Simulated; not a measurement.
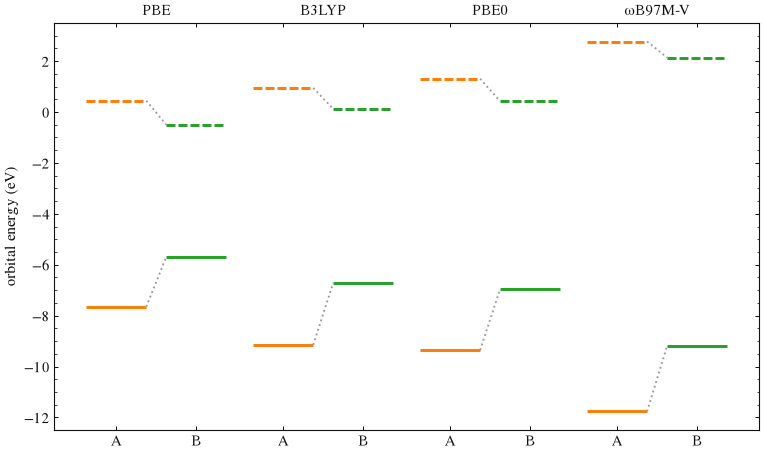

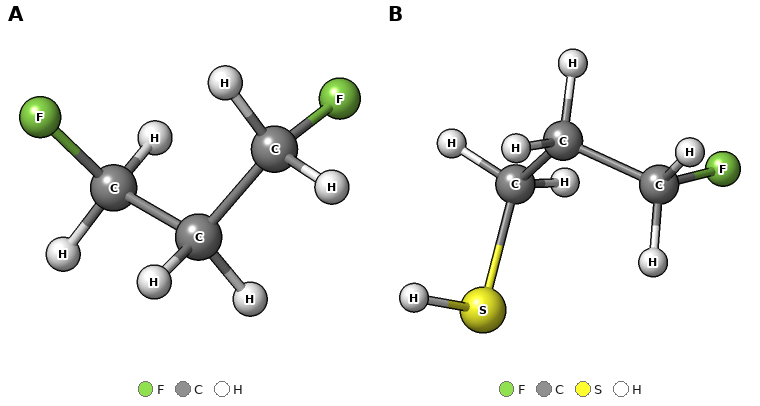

One change: A, C₃H₆F₂ (SMILES FCCCF), becomes B, C₃H₇FS (SMILES FCCCS). F on C is replaced by SH. HOMO (solid) and LUMO (dashed) computed in def2-TZVPP at PBE0-D4/def2-TZVP geometries, both minima by their frequencies, gas phase. Empty levels above zero depend strongly on the basis.

> What does the change do to HOMO and LUMO?

PBE: the HOMO rises by 1.96 eV, the LUMO falls by 0.95 eV, and the separation goes from 8.10 to 5.19 eV. B3LYP: the HOMO rises by 2.44 eV, the LUMO falls by 0.82 eV, and the separation goes from 10.09 to 6.83 eV. PBE0: the HOMO rises by 2.41 eV, the LUMO falls by 0.88 eV, and the separation goes from 10.66 to 7.37 eV. ωB97M-V: the HOMO rises by 2.57 eV, the LUMO falls by 0.63 eV, and the separation goes from 14.53 to 11.33 eV.

> Do the functionals agree on the effect?

They agree on the direction for both levels; the HOMO shift lies between 1.96 and 2.57 eV and the LUMO shift between −0.95 and −0.63 eV, while the separations themselves differ by up to 6.4 eV between functionals.

Known limits of this run: one conformer of each flexible molecule.
